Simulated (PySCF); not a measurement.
## Electronic structure of C4H14Al2O2 ((Me2Al-mu-OH)2) in real space

Input file:

```
{"job": {"kind": "uv", "xc": "B3LYP", "basis": "def2-SVPD", "ip": false, "nstates": 15}, "charge": 0, "multiplicity": 1}
Al    -0.445459     1.269184     0.523526
C     -2.000858     2.091690    -0.339021
C      0.479652     2.115519     2.027097
O     -0.700087    -0.566504     0.794914
Al     0.458278    -1.273766    -0.494648
C      2.012629    -2.157579     0.303792
C     -0.530960    -2.058726    -1.993219
O      0.751795     0.560203    -0.730645
H     -2.816783     2.287781     0.378067
H     -2.413120     1.453685    -1.138499
H     -1.752109     3.066079    -0.794217
H      1.327357     1.510701     2.389476
H     -0.197629     2.276260     2.884005
H      0.877396     3.110496     1.761537
H     -1.352682    -1.013618     1.335189
H      1.768947    -3.168188     0.674592
H      2.421898    -1.587033     1.154041
H      2.830389    -2.286211    -0.426625
H      0.135410    -2.334737    -2.828686
H     -1.293932    -1.371003    -2.394732
H     -1.054034    -2.985896    -1.699873
H      1.329863     1.016624    -1.343092
```

Launched as:

```sh
OMP_NUM_THREADS=2 python probes_run.py task.json out
```

Geometry: PBE0-D3(BJ)/def2-SVP.

Method: B3LYP/def2-SVPD, SCF density, gas phase in PySCF 2.14.0.

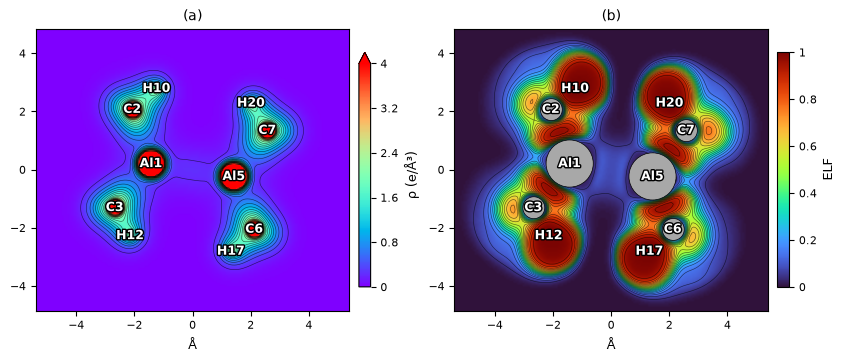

Figure 1. (a) total electron density; (b) ELF on the plane of atoms Al5, C6 and H17. Grey discs cover the atomic cores in the ELF map.

Read the bonding off the picture.

The plane passes through Al, C and H nuclei. C–Al (1.96 Å): the density is about 0.73 e/Å³ at the midpoint; the ELF peaks at about 0.95 between the atoms (a shared but strongly polarised pair). C–H (1.10 Å): ρ is about 1.8 e/Å³ halfway; the ELF climbs to about 1 towards the hydrogen, as it does in any bond to H (a covalent bond by its length).

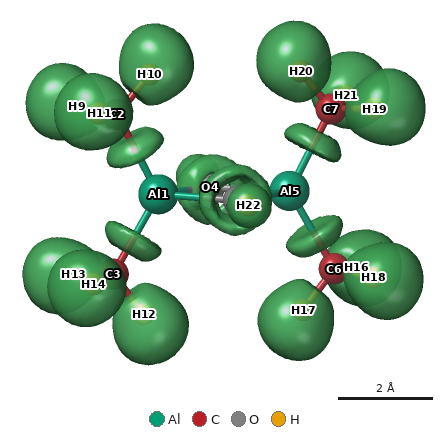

Figure 2. Isosurface of the electron localisation function at 0.85 (green), seen at a tilt. Only the valence region is drawn (cores and ρ < 0.01 e/Å³ removed).

What do the ELF domains correspond to?

The surface consists of four regions between bonded Al–C atoms (shared pairs), 14 regions around hydrogen nuclei and two regions wrapped around O (the valence shell of each). Profiles from the grid: Al–O (1.87 Å): the ELF peaks at about 0.90 in the valence shell of O, 0.7 Å from its nucleus, and is about 0.45 at the midpoint.

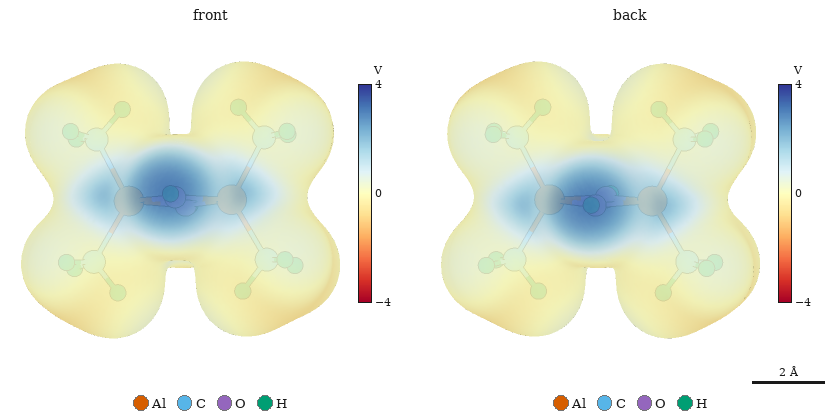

Figure 3. The electrostatic potential painted on the density surface at 0.002 e/bohr³, seen from the front and from behind; the colour scale runs from red (negative) to blue (positive).

Which sites attract a positive test charge, and which a negative one?

A positive charge is drawn to the negative regions and a negative charge to the positive ones. The most negative region (about −0.6 V, or −14 kcal/mol for a unit charge) lies over C2, C3, C6 and C7, the most positive (about +3.0 V, or +69 kcal/mol for a unit charge) over H15 and H22.

The TDDFT B3LYP/def2-SVPD run behind this (22 atoms in its input) needed 52 s (wall time) on 2 threads of Intel Xeon at 2.6 GHz, with a peak memory of 1.8 GiB. The host was shared with other jobs.
